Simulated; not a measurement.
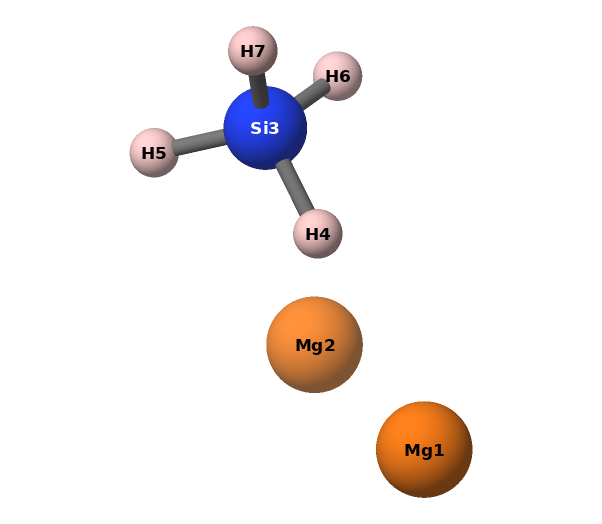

The atoms are numbered. The computed structure is the end point of a PBE-D4/def2-SVP optimisation. No frequency run is at hand to confirm it as a minimum.

What are the angles H4–Si3–H5, H4–Si3–H6, H4–Si3–H7, H5–Si3–H6, H5–Si3–H7, H6–Si3–H7?

```csv
angle,degrees
H4–Si3–H5,109.4
H4–Si3–H6,109.2
H4–Si3–H7,109.1
H5–Si3–H6,109.7
H5–Si3–H7,109.7
H6–Si3–H7,109.7
```

Run time: the run behind this (7 atoms in its input) took 16 s on 2 threads of Intel Xeon 6975P-C. The host was shared, so the time is rough. The program was a development build.
